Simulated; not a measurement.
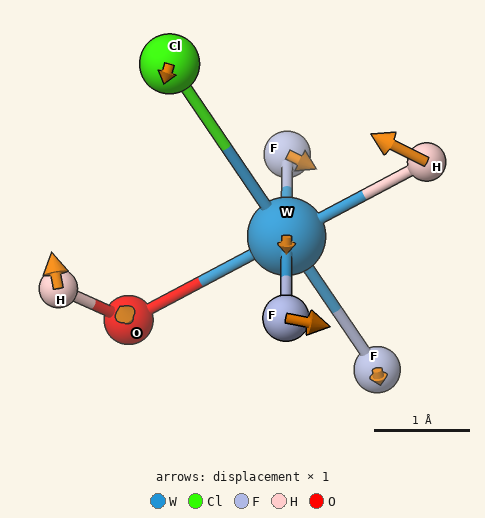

A relaxation of WH$_{2}$OClF$_{3}$. The starting structure is drawn; orange arrows show the displacements, at their true length. The two geometries are superimposed by the best rigid fit.

Style: ball-and-stick. Shown at a tilt.

The run prepares the start of a later molecular dynamics calculation, from a guessed geometry.

The calculation used RKS PBE0/def2-SVP. Set-up: no spin polarisation; force threshold 0.02 eV/Å; at most 40 steps.

**Atoms of which element are displaced furthest, and by how much?**

Hydrogen: up to 0.69 Å, against 0.50 Å for fluorine.

**Describe the change and its energy.**

After 13 accepted moves (14 points after the start) the energy has fallen by 1.203 eV. The largest force component goes from 2.6 to 0.01 eV/Å. The line search rejected the trial step at point 11 of the run, counted from 0. The atom that moves furthest after the best rigid fit is an H atom (0.69 Å). By element the largest moves are H 0.69 Å, F 0.50 Å, O 0.27 Å, Cl 0.23 Å, W 0.21 Å. Among the contacts that change: O–W 1.940 → 1.845 Å, H–W 1.720 → 1.674 Å, H–O 1.010 → 0.979 Å, Cl–W 2.390 → 2.421 Å. Among the angles between lasting bonds that change: H–W–O 180.0° → 139.3°, H–W–F 90.0° → 116.3°, Cl–W–H 90.0° → 63.9°.

A run of the PBE0/def2-SVP relaxation behind this (8 atoms in its input) took 2.2 min (wall time) on 2 threads of Intel Xeon Platinum 8259CL (Skylake/Cascade Lake), with a peak memory of 0.31 GiB. Command: `dft run input.yaml --threads 2 --pin off --max-ram 3072MiB --backend cpu --events-out ev --progress --plain --runs-dir out`. The host was shared, so the time is rough. The program was a development build.
